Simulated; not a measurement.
# B3P: what a guessed cell relaxes into, part 2 of 3

Where does this trial cell of B3P go when cell and atoms are let free?

DFT PBE, scalar-relativistic, plane waves, PAW. Earlier steps stand in the parts before.

### 3 A loose first relaxation

File input.yaml:

```yaml
crystal:
  lattice:
    - [4.59433436, 0.0, 0.0]
    - [0.0, 4.59433436, 0.0]
    - [0.0, 0.0, 4.59433436]
  atoms:
    - { symbol: B, position: [0.29477785, 0.0, 0.0] }
    - { symbol: B, position: [0.70522215, 0.0, 0.0] }
    - { symbol: B, position: [0.0, 0.29477785, 0.0] }
    - { symbol: B, position: [0.0, 0.70522215, 0.0] }
    - { symbol: B, position: [0.0, 0.0, 0.29477785] }
    - { symbol: B, position: [0.0, 0.0, 0.70522215] }
    - { symbol: P, position: [0.0, 0.0, 0.0] }
    - { symbol: P, position: [0.5, 0.5, 0.5] }
basis:
  ecutwfc: 420
kpoints:
  mp_grid: { grid: [4, 4, 4] }
hamiltonian:
  xc: pbe
scf:
  occupations: { method: gaussian, width: 0.1 }
  lower_state_search: "off"
output:
  forces: true
  stress: true
  eigenvalues: true
relax:
  adjacent_minimum: "off"
  f_tol: 0.04
  max_steps: 70
  cell: { stress_tol: 0.4 }
```

Started as:

```sh
dft run input.yaml --threads 1 --pin off --max-ram 2560MiB --backend cpu --events-out ev --progress --plain --runs-dir out
```

Log:

```text
Warning: RAYON_NUM_THREADS=1 ignored (pool sized by the plan → 1); use --threads N
Engine: dft, aarch64-unknown-linux-gnu
Pseudopotentials: kind: paw
Pseudopotential: B, paw, valence charge 3, recommended cutoff 420 eV (normal), B.paw
Pseudopotential: P, paw, valence charge 5, recommended cutoff 420 eV (normal), P.paw
Functional definition: PBE
  parameter kappa = 0.804
  parameter beta = 0.06672455060314922
  exchange = pbe_x(kappa = kappa, mu = beta*pi^2/3)
  correlation = pbe_c(beta = beta)
Crystal: 8 atoms, lattice volume = 96.977 Å³
Basis set: ecut = 420 eV, 1863 PW (Γ), exchange–correlation on 64×64×64 points (8 copies of the dense FFT grid, shifted against one another)
Bands: 22, of which v1, the nominal top of the filled ones, is band 14 counted from 1 (13 counted from 0)
Symmetry: 48 space group operations
Space group: Pm-3m (ITA 221), of the structure as read, at distance tolerance 4.6e-5 Å
k-points: 10 of 64
Non-local potential: B, projectors of the file, l = 0: 2, l = 1: 2, l = 2: 1
Non-local potential: P, projectors of the file, l = 0: 2, l = 1: 2, l = 2: 2
PAW form: soft (Blöchl's): semilocal exchange-correlation on the pseudo side does not see the compensation charge
PAW one-centre angular grid: B, 110 points (default); XC on 64 Gauss nodes
PAW one-centre angular grid: P, 110 points (default); XC on 64 Gauss nodes
Initial density: superposition of atomic densities (neutral atoms: chi_scale 0, normalization atom), corrected by the library's trained network
Initial wavefunctions: pseudopotential atomic-orbital guess
Functional: x = pbe(κ = 0.804, μ = 0.2195149727645171), c = pbe(β = 0.06672455060314922)
SCF iter   1: F=—  HF=-2398.805294 eV  |F-HF|=—  |Δ(HF+E_count)|=         —  Δρ=5.56e-2  dr2=9.85e0  ethr=1.77e-3  ⟨swp⟩=9.1  Hψ=1579  notcnv=0
preconditioner: auto → Kerker (q_TF=auto, 2.218 Å⁻¹)  [metal: Δε(μ)=0.030 eV  Ē_g=8.970 eV  σ=0.100 eV  W_gap=0.17  n_scr=18 (ndim 8)  ℏωp=19.2 eV  f_vac=0.000  D(μ)=8.28/eV (n_scr^D=92)]
SCF iter   2: F=—  HF=-2398.337579 eV  |F-HF|=—  |Δ(HF+E_count)|=   4.68e-1  Δρ=1.86e-2  dr2=4.05e-1  ethr=1.77e-3  ⟨swp⟩=3.7  Hψ=485  notcnv=0  defer=23
SCF iter   3: F=—  HF=-2398.270329 eV  |F-HF|=—  |Δ(HF+E_count)|=   6.72e-2  Δρ=1.05e-2  dr2=2.49e-1  ethr=1.45e-3  ⟨swp⟩=2.4  Hψ=254  notcnv=0  defer=23
SCF iter   4: F=—  HF=-2398.240069 eV  |F-HF|=—  |Δ(HF+E_count)|=   3.03e-2  Δρ=3.00e-3  dr2=2.45e-2  ethr=8.90e-4  ⟨swp⟩=2.7  Hψ=330  notcnv=0  defer=23
SCF iter   5: F=—  HF=-2398.239216 eV  |F-HF|=—  |Δ(HF+E_count)|=   8.53e-4  Δρ=8.87e-4  dr2=1.15e-3  ethr=8.74e-5  ⟨swp⟩=2.2  Hψ=295  notcnv=0  defer=21
SCF iter   6: F=—  HF=-2398.239038 eV  |F-HF|=—  |Δ(HF+E_count)|=   1.77e-4  Δρ=2.78e-4  dr2=2.58e-4  ethr=4.09e-6  ⟨swp⟩=2.8  Hψ=407  notcnv=0  defer=21
SCF iter   7: F=—  HF=-2398.239020 eV  |F-HF|=—  |Δ(HF+E_count)|=   1.84e-5  Δρ=5.65e-5  dr2=8.09e-6  ethr=9.23e-7  ⟨swp⟩=1.7  Hψ=228  notcnv=0  defer=21
SCF iter   8: F=—  HF=-2398.238980 eV  |F-HF|=—  |Δ(HF+E_count)|=   3.99e-5  Δρ=2.50e-5  dr2=1.66e-6  ethr=2.89e-8  ⟨swp⟩=2.8  Hψ=378  notcnv=0  defer=21
SCF iter   9: F=-2398.238980 eV  HF=-2398.238980 eV  |F-HF|=4.68e-9  |Δ(HF+E_count)|=   5.58e-8  Δρ=1.98e-6  dr2=6.09e-9  ethr=3.57e-10  ⟨swp⟩=13.3  Hψ=1344  notcnv=0
SCF 1 converged in 9 iterations: F = -2398.238980 eV  dr2 = 6.09e-9
relax step   1: F+E_penalty+E_count = -2398.23897997 eV  Δ(F+E_penalty+E_count) = +0.000e0 eV  max|allowed force component| = 3.100e1 eV/Å  Δτ_max = 0.0000 Å  P = +117.824 GPa  Ω = 96.977 Å³  (9 SCF iters, dr2 threshold 1.00e-7 eV, accepted)
Crystal: 8 atoms, lattice volume = 98.989 Å³
Basis set: ecut = 420 eV, 1935 PW (Γ), exchange–correlation on 64×64×64 points (8 copies of the dense FFT grid, shifted against one another)
Initial density: handed on by an earlier stage of this run
Initial wavefunctions: those handed on with the density
SCF iter   1: F=—  HF=-2417.544362 eV  |F-HF|=—  |Δ(HF+E_count)|=         —  Δρ=6.60e-2  dr2=9.71e0  ethr=3.10e-3  ⟨swp⟩=9.8  Hψ=1434  notcnv=0
preconditioner: auto → Kerker (q_TF=auto, 2.210 Å⁻¹)  [metal: Δε(μ)=0.057 eV  Ē_g=9.101 eV  σ=0.100 eV  W_gap=0.29  n_scr=18 (ndim 8)  ℏωp=19.7 eV  f_vac=0.000  D(μ)=8.23/eV (n_scr^D=92)]
SCF iter   2: F=—  HF=-2416.064418 eV  |F-HF|=—  |Δ(HF+E_count)|=    1.48e0  Δρ=2.62e-2  dr2=1.04e0  ethr=3.10e-3  ⟨swp⟩=3.2  Hψ=558  notcnv=0  defer=19
SCF iter   3: F=—  HF=-2415.956811 eV  |F-HF|=—  |Δ(HF+E_count)|=   1.08e-1  Δρ=1.88e-2  dr2=8.22e-1  ethr=3.10e-3  ⟨swp⟩=1.9  Hψ=229  notcnv=0  defer=19
SCF iter   4: F=—  HF=-2415.890144 eV  |F-HF|=—  |Δ(HF+E_count)|=   6.67e-2  Δρ=1.11e-2  dr2=2.63e-1  ethr=2.94e-3  ⟨swp⟩=2.0  Hψ=253  notcnv=0  defer=19
SCF iter   5: F=—  HF=-2415.882603 eV  |F-HF|=—  |Δ(HF+E_count)|=   7.54e-3  Δρ=4.66e-3  dr2=6.98e-2  ethr=9.39e-4  ⟨swp⟩=2.6  Hψ=368  notcnv=0  defer=16
SCF iter   6: F=—  HF=-2415.881323 eV  |F-HF|=—  |Δ(HF+E_count)|=   1.28e-3  Δρ=3.60e-3  dr2=4.11e-2  ethr=2.49e-4  ⟨swp⟩=1.8  Hψ=219  notcnv=0  defer=16
SCF iter   7: F=—  HF=-2415.879839 eV  |F-HF|=—  |Δ(HF+E_count)|=   1.48e-3  Δρ=1.13e-3  dr2=3.96e-3  ethr=1.47e-4  ⟨swp⟩=1.7  Hψ=220  notcnv=0  defer=16
SCF iter   8: F=—  HF=-2415.879578 eV  |F-HF|=—  |Δ(HF+E_count)|=   2.60e-4  Δρ=1.20e-4  dr2=4.75e-5  ethr=1.41e-5  ⟨swp⟩=2.0  Hψ=268  notcnv=0  defer=16
SCF iter   9: F=—  HF=-2415.879576 eV  |F-HF|=—  |Δ(HF+E_count)|=   2.26e-6  Δρ=1.32e-5  dr2=1.97e-7  ethr=2.86e-9  ⟨swp⟩=13.4  Hψ=1444  notcnv=0
SCF iter  10: F=-2415.879576 eV  HF=-2415.879576 eV  |F-HF|=6.01e-9  |Δ(HF+E_count)|=   1.03e-8  Δρ=2.49e-6  dr2=8.05e-9  ethr=7.02e-10  ⟨swp⟩=3.1  Hψ=792  notcnv=0
SCF 2 converged in 10 iterations: F = -2415.879576 eV  dr2 = 8.05e-9
relax step   2: F+E_penalty+E_count = -2415.87957605 eV  Δ(F+E_penalty+E_count) = -1.764e1 eV  max|allowed force component| = 1.628e1 eV/Å  Δτ_max = 0.1171 Å  P = +72.848 GPa  Ω = 98.989 Å³  energy of the carried Pulay correction = -2.307e-3 eV  (10 SCF iters, dr2 threshold 8.00e-7 eV, accepted)
Crystal: 8 atoms, lattice volume = 114.185 Å³
Basis set: ecut = 420 eV, 2205 PW (Γ), exchange–correlation on 64×64×64 points (8 copies of the dense FFT grid, shifted against one another)
SCF iter   1: F=—  HF=-2428.975483 eV  |F-HF|=—  |Δ(HF+E_count)|=         —  Δρ=7.64e-2  dr2=2.22e1  ethr=3.10e-3  ⟨swp⟩=8.8  Hψ=1286  notcnv=0
preconditioner: auto → Kerker (q_TF=auto, 2.158 Å⁻¹)  [metal: Δε(μ)=0.027 eV  Ē_g=8.101 eV  σ=0.100 eV  W_gap=0.15  n_scr=18 (ndim 8)  ℏωp=18.4 eV  f_vac=0.000  D(μ)=4.64/eV (n_scr^D=32)]
SCF iter   2: F=—  HF=-2426.302600 eV  |F-HF|=—  |Δ(HF+E_count)|=    2.67e0  Δρ=1.98e-2  dr2=7.21e-1  ethr=3.10e-3  ⟨swp⟩=3.3  Hψ=552  notcnv=0  defer=19
SCF iter   3: F=—  HF=-2426.238355 eV  |F-HF|=—  |Δ(HF+E_count)|=   6.42e-2  Δρ=2.33e-2  dr2=1.49e0  ethr=2.58e-3  ⟨swp⟩=3.2  Hψ=392  notcnv=0  defer=20
SCF iter   4: F=—  HF=-2426.405314 eV  |F-HF|=—  |Δ(HF+E_count)|=   1.67e-1  Δρ=3.11e-2  dr2=3.41e0  ethr=2.58e-3  ⟨swp⟩=2.7  Hψ=322  notcnv=0  defer=19  recentre
SCF iter   5: F=—  HF=-2426.164760 eV  |F-HF|=—  |Δ(HF+E_count)|=   2.41e-1  Δρ=4.50e-3  dr2=6.05e-2  ethr=2.58e-3  ⟨swp⟩=2.4  Hψ=332  notcnv=0  defer=19
SCF iter   6: F=—  HF=-2426.164302 eV  |F-HF|=—  |Δ(HF+E_count)|=   4.58e-4  Δρ=3.31e-3  dr2=3.26e-2  ethr=2.16e-4  ⟨swp⟩=2.2  Hψ=312  notcnv=0  defer=19
SCF iter   7: F=—  HF=-2426.164054 eV  |F-HF|=—  |Δ(HF+E_count)|=   2.48e-4  Δρ=3.01e-3  dr2=3.35e-2  ethr=1.16e-4  ⟨swp⟩=1.4  Hψ=223  notcnv=0  defer=19
SCF iter   8: F=—  HF=-2426.162880 eV  |F-HF|=—  |Δ(HF+E_count)|=   1.17e-3  Δρ=5.37e-4  dr2=9.27e-4  ethr=1.16e-4  ⟨swp⟩=1.6  Hψ=223  notcnv=0  defer=19
SCF iter   9: F=—  HF=-2426.162760 eV  |F-HF|=—  |Δ(HF+E_count)|=   1.20e-4  Δρ=1.51e-4  dr2=5.80e-5  ethr=3.31e-6  ⟨swp⟩=1.9  Hψ=235  notcnv=0  defer=19
SCF iter  10: F=—  HF=-2426.162845 eV  |F-HF|=—  |Δ(HF+E_count)|=   8.48e-5  Δρ=2.06e-5  dr2=5.53e-7  ethr=2.86e-9  ⟨swp⟩=13.6  Hψ=1558  notcnv=0
SCF iter  11: F=—  HF=-2426.162845 eV  |F-HF|=—  |Δ(HF+E_count)|=   5.51e-7  Δρ=3.19e-5  dr2=3.12e-6  ethr=1.98e-9  ⟨swp⟩=2.5  Hψ=325  notcnv=0  recentre
SCF iter  12: F=-2426.162845 eV  HF=-2426.162845 eV  |F-HF|=2.94e-8  |Δ(HF+E_count)|=   9.85e-8  Δρ=5.05e-6  dr2=3.21e-8  ethr=1.98e-9  ⟨swp⟩=3.7  Hψ=746  notcnv=0
SCF 3 converged in 12 iterations: F = -2426.162845 eV  dr2 = 3.21e-8
relax step   3: F+E_penalty+E_count = -2426.16284533 eV  Δ(F+E_penalty+E_count) = -1.028e1 eV  max|allowed force component| = 4.362e0 eV/Å  Δτ_max = 0.0936 Å  P = +29.262 GPa  Ω = 114.185 Å³  energy of the carried Pulay correction = -1.832e-2 eV  (12 SCF iters, dr2 threshold 8.00e-7 eV, accepted)
[... 13 lines left out ...]
relax step   4: F+E_penalty+E_count = -2428.48552927 eV  Δ(F+E_penalty+E_count) = -2.323e0 eV  max|allowed force component| = 2.206e0 eV/Å  Δτ_max = 0.0187 Å  P = +11.006 GPa  Ω = 130.738 Å³  energy of the carried Pulay correction = -3.335e-2 eV  (9 SCF iters, dr2 threshold 8.00e-7 eV, accepted)
[... 12 lines left out ...]
relax step   5: F+E_penalty+E_count = -2429.23790134 eV  Δ(F+E_penalty+E_count) = -7.524e-1 eV  max|allowed force component| = 5.805e-1 eV/Å  Δτ_max = 0.0394 Å  P = -0.851 GPa  Ω = 149.306 Å³  energy of the carried Pulay correction = -4.787e-2 eV  (8 SCF iters, dr2 threshold 8.00e-7 eV, accepted)
[... 12 lines left out ...]
relax step   6: F+E_penalty+E_count = -2429.25971507 eV  Δ(F+E_penalty+E_count) = -2.181e-2 eV  max|allowed force component| = 1.306e-1 eV/Å  Δτ_max = 0.0098 Å  P = +0.018 GPa  Ω = 147.358 Å³  energy of the carried Pulay correction = -4.645e-2 eV  (6 SCF iters, dr2 threshold 8.00e-7 eV, accepted)
[... 12 lines left out ...]
relax step   7: F+E_penalty+E_count = -2429.26042251 eV  Δ(F+E_penalty+E_count) = -7.074e-4 eV  max|allowed force component| = 5.556e-3 eV/Å  Δτ_max = 0.0017 Å  P = -0.031 GPa  Ω = 147.480 Å³  energy of the carried Pulay correction = -4.654e-2 eV  (6 SCF iters, dr2 threshold 8.00e-7 eV, accepted)
[... 13 lines left out ...]
relax step   8: F+E_penalty+E_count = -2429.45111093 eV  Δ(F+E_penalty+E_count) = -1.907e-1 eV  max|allowed force component| = 1.459e-2 eV/Å  Δτ_max = 0.0000 Å  P = +1.073 GPa  Ω = 147.480 Å³  stress off target by 1.07e0 GPa  SCF on the basis re-selected at this cell (its energy is not comparable with the rows above)  (6 SCF iters)
[... 12 lines left out ...]
relax step   9: F+E_penalty+E_count = -2429.45737195 eV  Δ(F+E_penalty+E_count) = -6.261e-3 eV  max|allowed force component| = 6.752e-3 eV/Å  Δτ_max = 0.0004 Å  P = +0.039 GPa  Ω = 149.653 Å³  energy of the carried Pulay correction = -1.230e-3 eV  (6 SCF iters, dr2 threshold 8.00e-7 eV, accepted)
iter 1 solved again at ethr=6.62e-7 eV; its pass at ethr=3.10e-3 eV (dr2=1.85e-4 eV) is discarded
SCF iter   1: F=—  HF=-2429.458817 eV  |F-HF|=—  |Δ(HF+E_count)|=         —  Δρ=2.74e-5  dr2=4.44e-7  ethr=6.62e-7  ⟨swp⟩=3.9  Hψ=1926  notcnv=0
preconditioner: auto → Resta (q_TF=auto, 2.063 Å⁻¹)  ε∞=6.1  [insulator: Δε(μ)=0.096 eV  Ē_g=7.109 eV  σ=0.100 eV  W_gap=0.50  n_scr=26 (ndim 8)  ℏωp=16.1 eV  f_vac=0.000  D(μ)=8.92/eV (n_scr^D=80)  ε∞_Penn≈6.1]
SCF iter   2: F=—  HF=-2429.458807 eV  |F-HF|=—  |Δ(HF+E_count)|=   1.04e-5  Δρ=1.48e-5  dr2=1.51e-7  ethr=1.58e-9  ⟨swp⟩=2.7  Hψ=415  notcnv=0
SCF iter   3: F=—  HF=-2429.458807 eV  |F-HF|=—  |Δ(HF+E_count)|=   7.96e-7  Δρ=2.96e-6  dr2=2.95e-8  ethr=5.39e-10  ⟨swp⟩=2.0  Hψ=352  notcnv=0
SCF iter   4: F=—  HF=-2429.458807 eV  |F-HF|=—  |Δ(HF+E_count)|=   7.53e-9  Δρ=1.43e-6  dr2=5.50e-9  ethr=1.05e-10  ⟨swp⟩=2.6  Hψ=311  notcnv=0
iter 5 did not close the SCF: its close was put off for the readings that it lacked (scf_convergence_deferred on its scf_iter line)
SCF iter   5: F=-2429.458807 eV  HF=-2429.458807 eV  |F-HF|=6.73e-10  |Δ(HF+E_count)|=   8.04e-9  Δρ=5.26e-7  dr2=3.93e-10  ethr=1.96e-11  ⟨swp⟩=2.0  Hψ=346  notcnv=0
SCF iter   6: F=-2429.458807 eV  HF=-2429.458807 eV  |F-HF|=1.36e-12  |Δ(HF+E_count)|=  9.03e-10  Δρ=6.21e-8  dr2=9.70e-12  ethr=1.40e-12  ⟨swp⟩=4.7  Hψ=1016  notcnv=0
SCF 10 converged in 6 iterations: F = -2429.458807 eV  dr2 = 9.70e-12
relax step  10: F+E_penalty+E_count = -2429.45880738 eV  Δ(F+E_penalty+E_count) = -1.435e-3 eV  max|allowed force component| = 6.714e-3 eV/Å  Δτ_max = 0.0000 Å  P = +0.042 GPa  Ω = 149.653 Å³  stress off target by 4.22e-2 GPa  SCF on the basis re-selected at this cell (its energy is not comparable with the rows above)  (6 SCF iters)
basis re-selected at this cell: Δ(F+E_penalty+E_count) = -1.435e-3 eV, ΔP = +0.003 GPa vs the last step (what re-selecting the basis moved, of the pressure what is left beyond the Pulay correction that the steps carried, after the strain that the cell walked since its last selection, with what the two solves' SCF thresholds leave and, on support functions, any second-order correction that the steps lacked; it is no measure of the basis error at this ecutwfc). This SCF's stress stands 4.22e-2 GPa from its target on what of the cell is left free (relax.cell.stress_tol is 4.00e-1 GPa) and its largest allowed force component is 6.71e-3 eV/Å (relax.f_tol is 4.00e-2 eV/Å): within both
SCF converged after 6 iterations
Free energy (F): -2429.458807 eV
Harris-Foulkes:  -2429.458807 eV  (|F-HF|=1.36e-12)
Internal energy: -2429.414201 eV  (E = F + TS)
E sigma→0 (E₀):  -2429.436504 eV
Entropy (-TS):   -0.044606 eV (-5.576 meV/atom)
Fermi energy:    2.324440 eV
--- Per-component energies (eV) ---
  E_band       = -81.892909
  E_kinetic    = 396.887518
  E_local      = -698.405418  (includes V_loc(G=0)·N_el)
  E_nonlocal   = 149.870471
  E_hartree    = 214.212380
  E_xc         = -298.947436
  E_vxc        = -327.597579  (∫ρ·V_xc dr)
  E_paw        = -1609.985468  (= ΣΔE_a)
  E_vpaw       = -31.072626  (= ΣTr[D̂ρ^β])
  E_aug_tail   = -0.000006  (compensation charges beyond the density's cutoff)
  E_ewald      = -583.046241
  E_smearing   = -0.044606  (= −TS)
  E_closure    = 0.000000  (closes the sum)
  Σ components = -2429.458807   (vs F -2429.458807, Δ=0.00e0)
--- Forces (eV/Å), atoms counted from 1 ---
  atom   1  B      0.00671381    -0.00000000    -0.00000000
  atom   2  B     -0.00671381     0.00000000     0.00000000
  atom   3  B      0.00000000     0.00671381    -0.00000000
  atom   4  B     -0.00000000    -0.00671381     0.00000000
  atom   5  B      0.00000000     0.00000000     0.00671381
  atom   6  B     -0.00000000    -0.00000000    -0.00671381
  atom   7  P      0.00000000     0.00000000    -0.00000000
  atom   8  P     -0.00000000     0.00000000    -0.00000000
  max |Σ_I F_I| component: 5.75e-17 eV/Å
--- Stress (GPa, compression-positive) ---
        0.042201      -0.000000      -0.000000
       -0.000000       0.042201       0.000000
       -0.000000       0.000000       0.042201
  P = ⅓ Tr σ = 0.0422 GPa (0.422 kbar)
--- Band table (eV; the first three rows and the last of 10) ---
  k-point 0: bands = ["-11.8728", "-6.6079", "-5.3233", "-5.3233", "-5.3233", "-5.0579", "-5.0579", "-4.6795", "1.5214", "1.5214", "1.5214", "2.5942", "2.5942", "2.5942", "2.8325", "2.8325", "2.9439", "2.9439", "2.9439", "3.8676", "3.8676", "3.8676"]
  k-point 1: bands = ["-11.8378", "-6.7696", "-6.0159", "-5.2783", "-5.2783", "-5.0468", "-4.8849", "-3.7123", "0.9211", "0.9211", "1.6894", "2.2126", "2.2126", "2.2480", "2.4195", "2.8510", "2.9715", "3.2645", "3.2645", "3.3786", "5.1010", "5.1010"]
  k-point 2: bands = ["-11.8013", "-7.0262", "-6.0919", "-5.2312", "-5.2312", "-5.0357", "-4.9964", "-2.8780", "0.4408", "0.4408", "1.5487", "1.9721", "2.2683", "2.6358", "2.6358", "2.7056", "2.7056", "2.8593", "2.8623", "2.9997", "7.4313", "7.4313"]
  k-point 9: bands = ["-11.6692", "-6.5934", "-6.5934", "-6.5934", "-6.4009", "-2.7870", "-2.7870", "-2.7870", "-0.7737", "-0.7737", "-0.7737", "1.2123", "1.2123", "2.7849", "2.7849", "2.7849", "4.1900", "4.1900", "4.1900", "5.6086", "7.5521", "7.5521"]
--- Relaxed structure (8 steps of the walk, 8 accepted, 2 SCFs on fresh bases) ---
  F+E_penalty+E_count = -2429.45880738 eV   max|allowed force component| = 6.714e-3 eV/Å   (the final SCF, on the basis selected at the relaxed cell)
  cell:  # Å, volume = 149.6533 Å³
    - [5.3091964799108045, -2.327165349467907e-34, -1.793522260710614e-33]
    - [-4.895071941984222e-34, 5.309196479910805, 1.2839532962581572e-34]
    - [2.1867329576896736e-33, 1.2839532962581572e-34, 5.3091964799108045]
  atoms:
    - { symbol: B, position: [0.3516045678218815, -2.8760888829098845e-19, -8.539771606178719e-19] }
    - { symbol: B, position: [0.6483954321781185, -2.8760888829098893e-19, -8.539771606178713e-19] }
    - { symbol: B, position: [1.6932051474772017e-18, 0.3516045678218815, -8.539771606178692e-19] }
    - { symbol: B, position: [1.693205147477204e-18, 0.6483954321781186, -8.539771606178694e-19] }
    - { symbol: B, position: [1.6932051474772104e-18, -2.876088882909948e-19, 0.3516045678218815] }
    - { symbol: B, position: [1.6932051474772117e-18, -2.8760888829099447e-19, 0.6483954321781185] }
    - { symbol: P, position: [1.6932051474772183e-18, -2.8760888829099847e-19, -8.539771606178671e-19] }
    - { symbol: P, position: [0.49999999999999994, 0.5, 0.49999999999999994] }
```

Run time: 23 s. Hardware: 1 thread of Arm Neoverse V2, shared host; peak memory 0.35 GiB.

The steps of the relaxation:

```csv
step,energy from step 1 (eV/cell),largest force component (eV/Å),pressure (GPa),volume (Å³)
1,0.0000,30.9999,117.82,96.98
2,-17.6406,16.2801,72.85,98.99
3,-27.9239,4.3617,29.26,114.19
4,-30.2465,2.2061,11.01,130.74
5,-30.9989,0.5805,-0.85,149.31
6,-31.0207,0.1306,0.02,147.36
7,-31.0214,0.0056,-0.03,147.48
8,-31.2121,0.0146,1.07,147.48
9,-31.2184,0.0068,0.04,149.65
10,-31.2198,0.0067,0.04,149.65
```

Step 1 is the start. Steps 8, 10 each repeat the geometry before them on a plane-wave basis chosen anew, so the energy can jump there without any move.

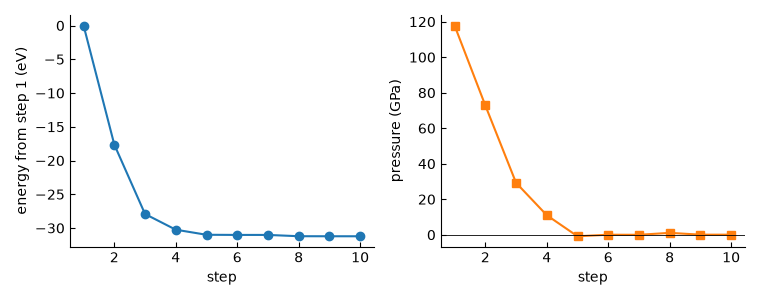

Energy and pressure along the relaxation.

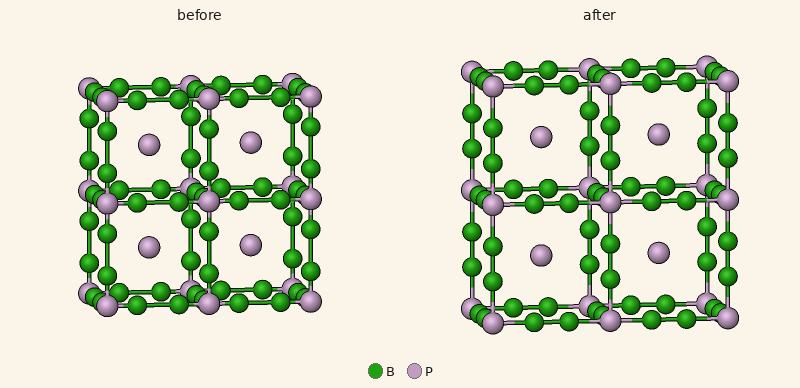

The structure before (left) and after (right) the relaxation, drawn at the same scale.

|  | before | after | change |
| --- | --- | --- | --- |
| a (Å) | 4.594 | 5.309 | +15.6 % |
| b (Å) | 4.594 | 5.309 | +15.6 % |
| c (Å) | 4.594 | 5.309 | +15.6 % |
| volume (Å³/atom) | 12.12 | 18.71 | +54.3 % |
| shortest distance (Å) | 1.354 | 1.576 | +16.3 % |
| space group (0.01 Å) | Pm-3m | Pm-3m | same |

Forces and stress were held to the start's 48 operations: a distortion of lower symmetry was not tested.

[end of part 2 of 3]
